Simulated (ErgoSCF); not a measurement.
# C8H10 (SMILES CCc1ccccc1) at B3PW91(Ergo)/STO-3G

What is the energy change on altering one bond length of C8H10 at B3PW91(Ergo)/STO-3G? 

Program for the calculation: ErgoSCF 3.8.

1 further run of the same task is left out (set aside as unsound or not needed).

### Step 1. The molecule

The species is C8H10 (18 atoms), meant as a singlet with charge 0. As SMILES, `CCc1ccccc1`. Geometry: relaxed at PBE0-D4/def2-TZVP. This is one conformer, not always the lowest.

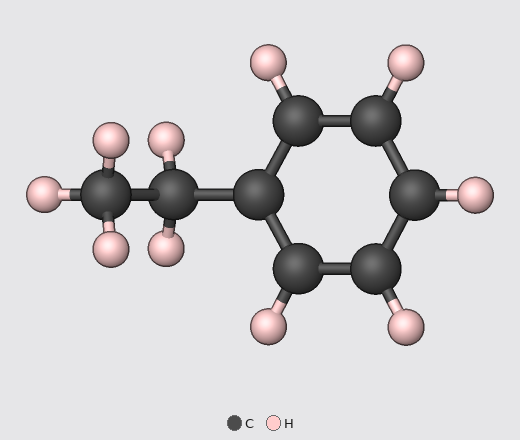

Viewed from a chosen angle; carbon dark grey, hydrogen pink.

### Step 2. A single-point energy at B3PW91(Ergo)/STO-3G

The input, input.xyz:

```xyz
18
C8H10
C      2.478500     0.173600    -0.482700
C      1.451700    -0.937500    -0.287200
C      0.076800    -0.400000    -0.014700
C     -0.799900    -0.120500    -1.058800
C     -2.053200     0.418900    -0.813500
C     -2.452400     0.688700     0.487000
C     -1.589500     0.412900     1.537200
C     -0.337500    -0.126800     1.285500
H      2.541500     0.805800     0.406200
H      3.471700    -0.237200    -0.679300
H      2.202800     0.814500    -1.323600
H      1.424800    -1.570200    -1.179500
H      1.762700    -1.579100     0.542800
H     -0.495900    -0.333800    -2.079200
H     -2.723100     0.624700    -1.641000
H     -3.433200     1.107100     0.681600
H     -1.894600     0.614400     2.558000
H      0.331100    -0.344200     2.112900
```

The input, ergo.in:

```
set_nthreads(1)
XC.type = "Turbo"
scf.output_mulliken_pop = 1
basis = "STO-3G"
scf.max_number_of_iterations = 100
tmpdir = "."
molecule "input.xyz"
run "B3PW91"
```

The basis set STO-3G is read from a file made from the Basis Set Exchange's data (not shown).

On the command line:

```
$ ergo ergo.in
```

The log of the run:

```text
[...]
INDF Weighted mixed functional:
[...]
INSC Energy   1 =       -240.16970609352
[...]
INDE PURIFICATION CONVERGED after 30 iterations
[...]
INDE PURIFICATION CONVERGED after 23 iterations
[...]
INDE PURIFICATION CONVERGED after 23 iterations
[...]
INDE PURIFICATION CONVERGED after 23 iterations
[...]
INDE E(LUMO) - E(HOMO) <=          0.35821715212 =          9.74758533295 eV
[...]
INSC Energy  13 =       -307.03185192394  ( diff      0.000000000001819 )
[...]
RESC CONVERGED after  13 iterations.
RESC FINAL ENERGY:       -307.03185192394
[...]
INSC SCF: dipole_moment_x [atomic units] =       0.14165774
INSC SCF: dipole_moment_y [atomic units] =      -0.02892483
INSC SCF: dipole_moment_z [atomic units] =      -0.02786648
[...]
```

Wall time 17 s (1 thread of Intel Xeon Platinum 8375C at 2.90GHz (Ice Lake), shared host); peak memory 0.26 GiB.

### Step 3. The distorted shape, same level

The input, mol.xyz:

```xyz
18

C      1.683981     0.502223    -0.325428
C      0.657181    -0.608877    -0.129928
C     -0.717719    -0.071377     0.142572
C     -1.594419     0.208123    -0.901528
C     -2.847719     0.747523    -0.656228
C     -3.246919     1.017323     0.644272
C     -2.384019     0.741523     1.694472
C     -1.132019     0.201823     1.442772
H      1.746981     1.134423     0.563472
H      3.471700    -0.237200    -0.679300
H      1.408281     1.143123    -1.166328
H      0.630281    -1.241577    -1.022228
H      0.968181    -1.250477     0.700072
H     -1.290419    -0.005177    -1.921928
H     -3.517619     0.953323    -1.483728
H     -4.227719     1.435723     0.838872
H     -2.689119     0.943023     2.715272
H     -0.463419    -0.015577     2.270172
```

The input, run.inp:

```
# single point, C8H10
set_nthreads(1)
molecule "mol.xyz"
scf.output_mulliken_pop = 1
scf.max_number_of_iterations = 100
tmpdir = "."
XC.type = "Turbo"
basis = "STO-3G"
run "B3PW91"
```

The basis set STO-3G is read from a file made from the Basis Set Exchange's data (not shown).

On the command line:

```
$ ergo run.inp
```

The log of the run:

```text
[...]
INDF Weighted mixed functional:
[...]
INSC Energy   1 =       -239.91929591429
[...]
INDE PURIFICATION CONVERGED after 38 iterations
[...]
INDE PURIFICATION CONVERGED after 33 iterations
[...]
INDE PURIFICATION CONVERGED after 25 iterations
[...]
INDE PURIFICATION CONVERGED after 25 iterations
[...]
INDE E(LUMO) - E(HOMO) <=          0.26354731629 =          7.17148785203 eV
[...]
INSC Energy  21 =       -306.85845177985  ( diff     -0.000000000000341 )
[...]
RESC CONVERGED after  21 iterations.
RESC FINAL ENERGY:       -306.85845177985
[...]
INSC SCF: dipole_moment_x [atomic units] =      -0.17368774
INSC SCF: dipole_moment_y [atomic units] =       0.04158346
INSC SCF: dipole_moment_z [atomic units] =       0.03425997
[...]
```

Wall time 27 s (1 thread of Intel Xeon Platinum 8375C at 2.90GHz (Ice Lake), shared host); peak memory 0.26 GiB.

### Step 4. Outcome

Level: B3PW91(Ergo)/STO-3G.

| quantity | value |
| --- | --- |
| first shape: total energy | -307.03185 Eh |
| first shape: dipole moment | 0.37 D |
| distorted shape: total energy | -306.85845 Eh |
| distorted shape: dipole moment | 0.46 D |
| energy change with the C1–H10 bond stretched from 1.093 to 1.967 Å | 4.718 eV |

What this shows: One bond (distorted shape) is far stretched, which a spin-restricted single reference describes badly; a broken-symmetry solution may lie lower. With the C1–H10 bond stretched from 1.093 to 1.967 Å the energy rises by 4.72 eV (109 kcal/mol). The first shape isn't relaxed at this level, so the change isn't measured from a minimum. A restricted reference can't describe the breaking bond well at this length. The minimal basis adds a large error of its own. Mulliken charges (first shape) run from -0.23 on C1 to +0.08 on H17. Mulliken charges (distorted shape) run from -0.16 on C2 to +0.09 on H13; they depend strongly on the basis.
